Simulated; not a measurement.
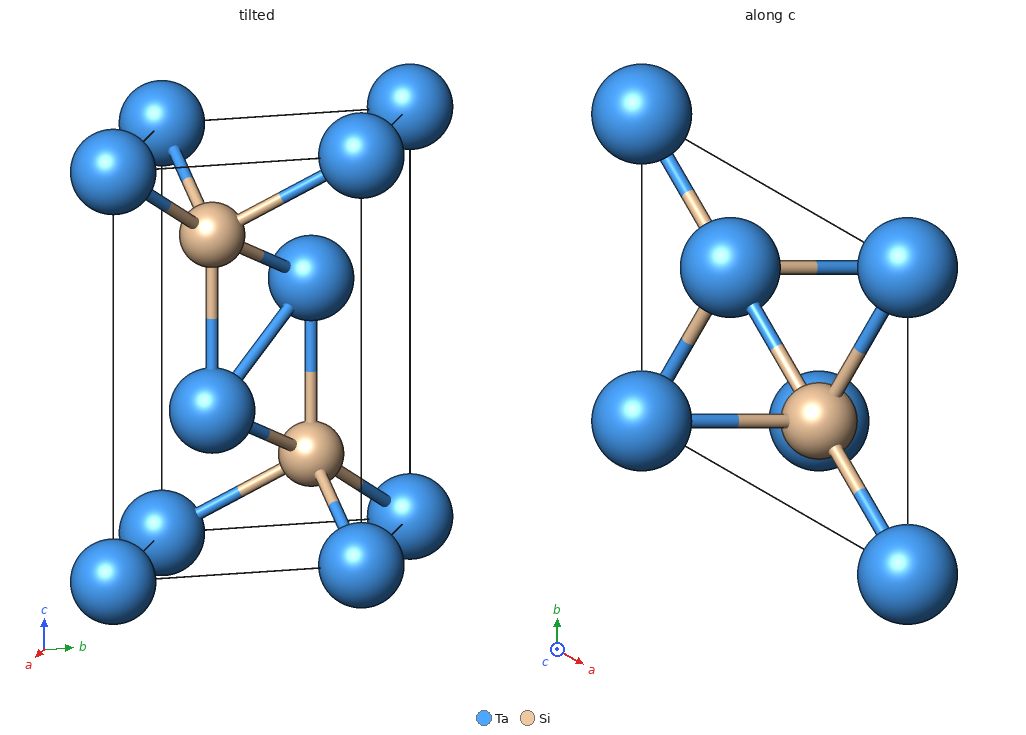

The figure gives a ball-and-stick picture of the atoms, viewed slightly off an axis and along the c axis. The parallelepiped is the conventional unit cell. Cell: a = 4.020 Å, b = 4.020 Å, c = 6.378 Å, α = 90.00°, β = 90.00°, γ = 120.00°.

What structure is drawn here?

- The formula is Ta$_{3}$Si$_{2}$.
- It belongs to space group P-3m1 (No. 164) and has a primitive hexagonal lattice.
- Content of the cell: 3 Ta, 2 Si (Z = 1).
- Si is coordinated by seven Ta at about 2.5 to 2.7 Å. Ta takes two kinds of site: 1a with six Si in a distorted octahedral arrangement at about 2.7 Å; 2d with four Si and three Ta (about 2.5 to 2.7 Å to Si, 2.9 Å to Ta). Some metal-metal contacts may not be counted.
- The bonds build a three-dimensional framework.

The model was built from a textbook structure type filled with these elements (whether it is the usual form wasn't checked). The structure drawn was relaxed with DFT PBE, scalar-relativistic, plane waves, PAW.

Run time: the PBE cell relaxation behind this (5 atoms in its input) took 60 s of wall time on one thread of Arm Neoverse V2, with a peak memory of 0.48 GiB. The host was shared, so the time is rough. The program was a development build.
